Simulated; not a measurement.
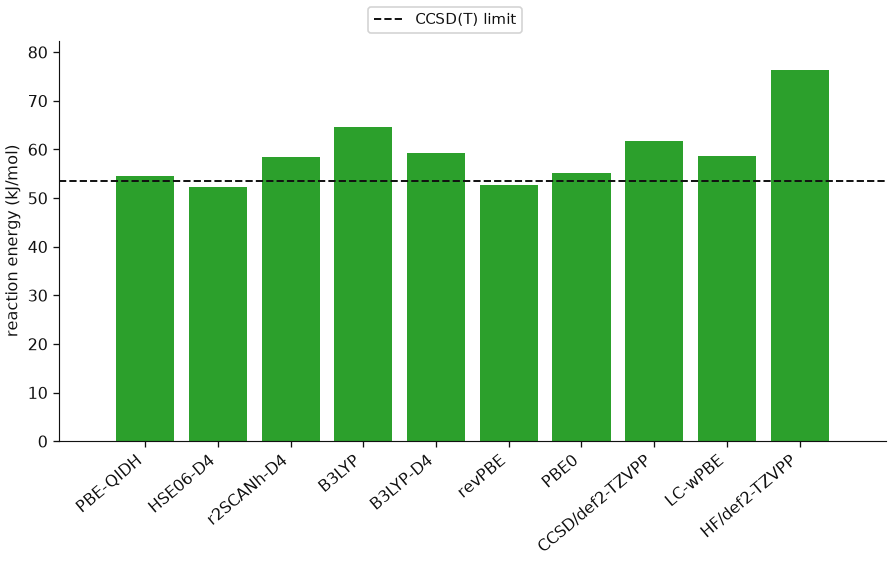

Electronic reaction energy of BSiH₄O₂F (OB(F)O[SiH3]) + HCl (Cl) → BSiH₄O₂Cl (OB(Cl)O[SiH3]) + HF (F) (SMILES in brackets) at several levels (functionals in def2-TZVPP unless a basis is named), isolated molecules at PBE0-D4 triple-zeta geometries, minima by their frequencies, no zero-point or thermal terms. The line is frozen-core CCSD(T) at the basis limit (MP2 extrapolated from triple and quadruple zeta, plus CCSD(T) less MP2 in a smaller set). PBE-QIDH holds a correlation term that converges slowly with the basis, so part of the distance to the limit is basis error. No dispersion term is added to PBE-QIDH, B3LYP, revPBE, PBE0 and LC-wPBE. The distance of CCSD/def2-TZVPP to the limit includes basis error. The limit lies 4.7 kJ/mol from CCSD(T)/def2-TZVPP, so the line itself is uncertain by a part of that.

Q: What do zero-point energy and temperature add?

A: Zero-point change 2.8 kJ/mol; at 298.15 K and 1 bar the CCSD(T) limit plus thermal terms gives an enthalpy of reaction of 57.1 and a free energy of 57.4 kJ/mol (harmonic PBE0-D4 modes, ideal gas).

Q: What range do the values span, the line included?

A: From 52.3 kJ/mol (HSE06-D4) to 76.3 kJ/mol (HF/def2-TZVPP).

Note: one conformer of each flexible molecule.
